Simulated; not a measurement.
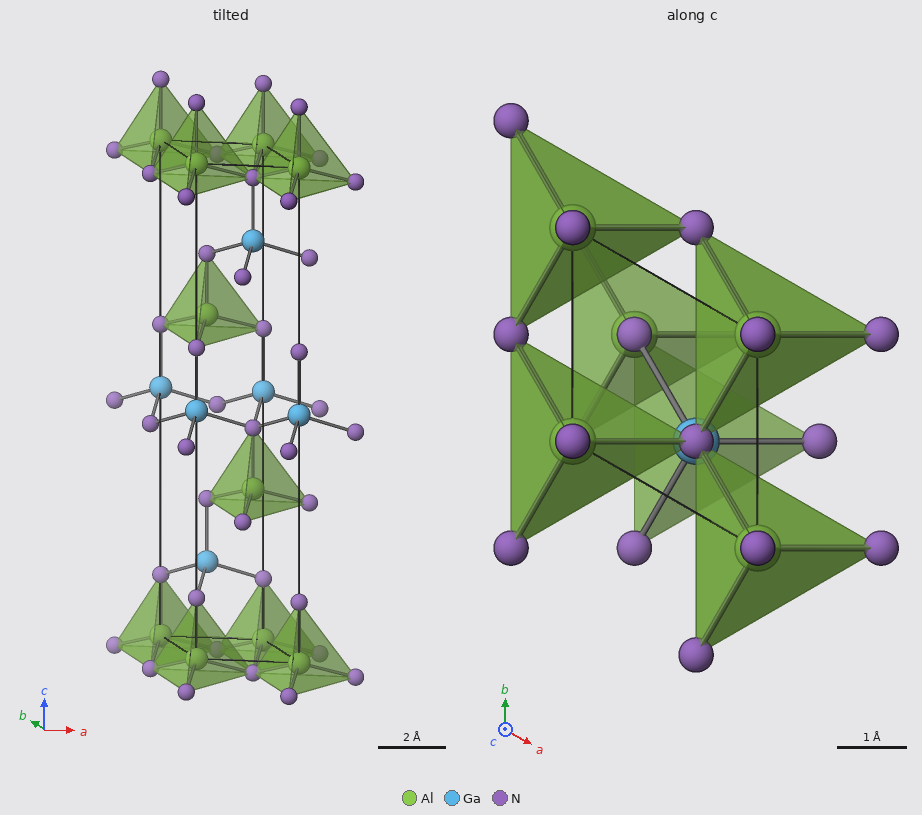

Figure: polyhedral view slightly off an axis and along the c axis. The edges of the conventional unit cell are marked. Some atoms of the next cells are drawn as well.

AlGaN$_{2}$, space group R3m (No. 160), a = 3.14 Å, b = 3.14 Å, c = 15.36 Å, α = 90.00°, β = 90.00°, γ = 120.00°.

The numbers come from an electronic-structure code, difference of finished runs, DFT, PBE0, plane waves, PAW, using a plane-wave cutoff of 420 eV.

Question: What is the band gap, if any?

Answer: An insulator at this level, with a gap of 4.72 eV.

Its origin is a structure type filled with these elements by a generator (whether the compound takes this form wasn't checked). Earlier steps of the study may have refined or changed the cell and positions. It was run through an electronic-structure code as a DFT input.
